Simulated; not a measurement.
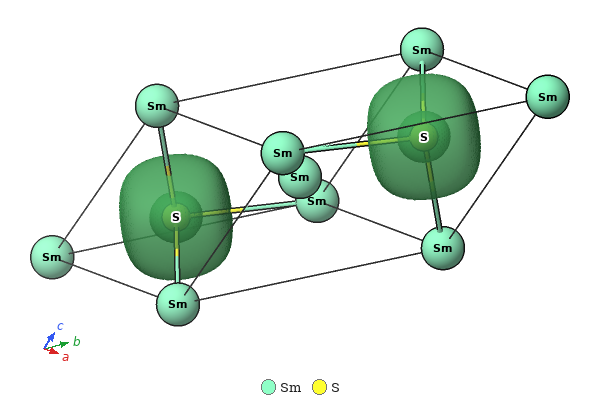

*SmS. Isosurface of the electron localisation function at 0.7 (green), seen slightly off an axis. Core shells are left out. Sticks mark near contacts.*

Space group Fm-3m; built by placing these elements on a known structure type; computed pressure about 3 GPa in this cell; the SCF solution may not be the lowest one; Hubbard U of 3.41 eV on Sm f only; site moments Sm: +5.8 μB (×2) in one cell of 4 atoms, with smaller moments on S (up to −0.06 μB) (parallel moments (a ferromagnetic arrangement) in this solution); spin-polarised.

These are results of DFT, PAW plane waves, PBE+U, not measurements.

Core electrons are frozen (PAW), and the valence fields are smoothed inside the atomic spheres.

```cif
data_structure
_symmetry_space_group_name_H-M 'P 1'
_symmetry_Int_Tables_number 1
_cell_length_a 7.1421
_cell_length_b 7.1421
_cell_length_c 7.1421
_cell_angle_alpha 33.557
_cell_angle_beta 33.557
_cell_angle_gamma 33.557
_cell_volume 99.15
loop_
_atom_site_label
_atom_site_type_symbol
_atom_site_fract_x
_atom_site_fract_y
_atom_site_fract_z
_atom_site_occupancy
Sm1 Sm 0.00000 0.00000 0.00000 1
Sm2 Sm 0.50000 0.50000 0.50000 1
S1 S 0.25000 0.25000 0.25000 1
S2 S 0.75000 0.75000 0.75000 1
```

**What do the ELF domains correspond to?**

The surface consists of two regions wrapped around S (the valence shell of each), counted in one cell of 4 atoms. Any copies at cell faces, edges or corners count once. Profiles from the grid: Sm–S (2.92 Å): the ELF peaks at about 0.85 in the valence shell of S, 0.8 Å from its nucleus, and drops to about 0.10 between the two atoms (no shared electron pair shows on this line).

**What Bader charges does the calculation give?**

Electrons move from Sm towards S. Bader charges: Sm +1.40 and S −1.40 e.

Cost: the run behind this (4 atoms in its input) took 8.7 min of wall time on one thread (processor not recorded). The program was a development build.
